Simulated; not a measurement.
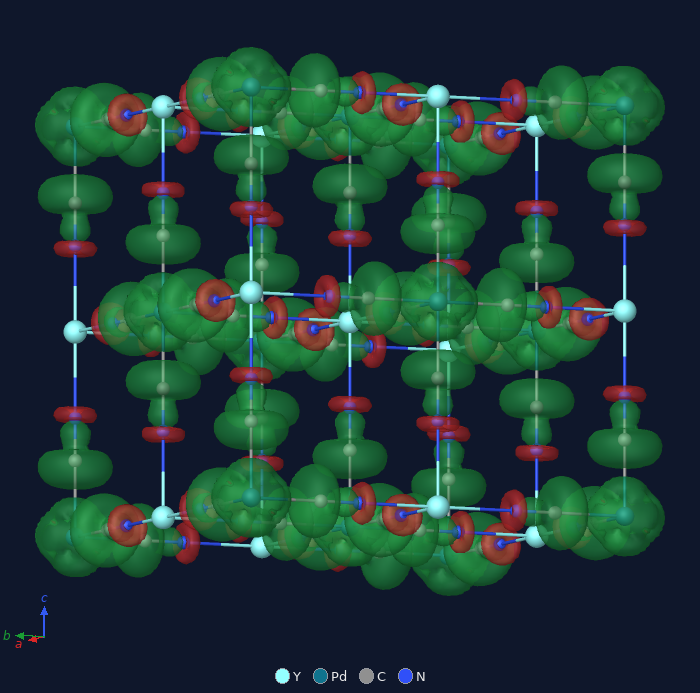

Figure 1: YPdC₆N₆. Isosurfaces of the spin density (up minus down) at +0.008 (green) and −0.008 e/Å³ (red), seen at an oblique angle. Sticks mark near contacts.

Space group Fm-3m; a structure generated by program, which may or may not match a known phase; spin-polarised.

Method: DFT PBE, scalar-relativistic, plane waves, PAW.

YPdC₆N₆, 56 atoms, a = 11.27 Å, b = 11.27 Å, c = 11.27 Å, α = 90.00°, β = 90.00°, γ = 90.00°.

**Where is the spin, and how is it ordered?**

The largest spin moments sit on Pd: +0.5 μB (×4) in one cell of 56 atoms: parallel main moments, as they must be, since the calculation's own cell holds one magnetic site. The cell of the calculation (14 atoms) carries 1.0 μB of net spin moment.

The PBE cell relaxation behind this (14 atoms in its input) took 95 s on one thread of Intel Xeon 6975P-C (Granite Rapids), with a peak memory of 1 GiB. The host was shared, and the program was a development build.
